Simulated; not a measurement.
# Screening of a field by six layers of 1T-CaCl₂

Six layers of 1T-CaCl₂ in a weak electric field along the normal (PBE-D3(BJ) in the unnamed code), with the atoms held in place. The curve is the change of the local field over that of the applied one, averaged over planes and then over 2.8 Å along z; ticks mark the 18 atomic layers.

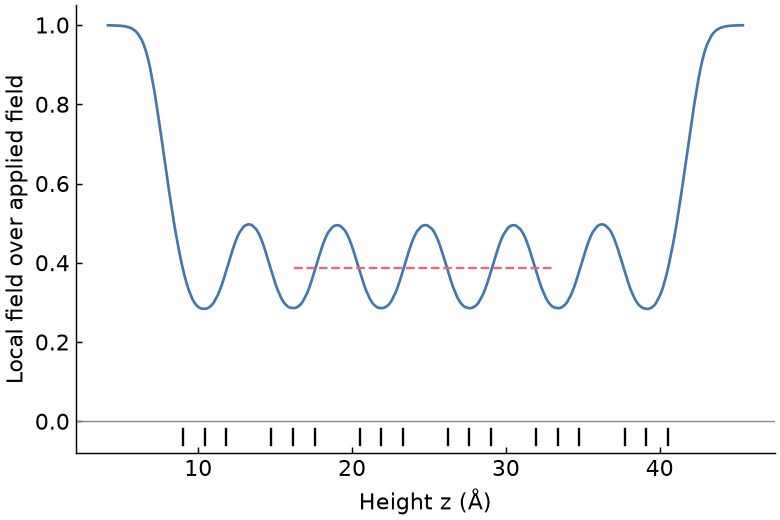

At the edges of the plot the field comes close to the applied one. In the middle it averages 0.39 of the applied field (dashed), whose inverse, about 2.6, is a rough figure for the permittivity of the interior across the layers, from the electrons alone since the atoms are held. It isn't uniform: in the inner half of that range it swings between 0.29 and 0.50, weakest within the layers, where the electrons are, and strongest in the gaps between them. The sheet is a model: the run doesn't tell whether it can be made.

Values given without a source come from calculations.

Wall times in the study that this comes from, which may hold more runs than are used here (unnamed code, PBE-D3(BJ), CaCl2, 18 atoms, k-mesh 12×12×1, cutoff 420 eV), all on 4 threads of Arm Neoverse V1, shared host:

| run | runs | wall time |
| --- | --- | --- |
| SCF, bands and DOS | 1 | 2 min |
| SCF and bands | 4 | 2.1 to 2.3 min each |
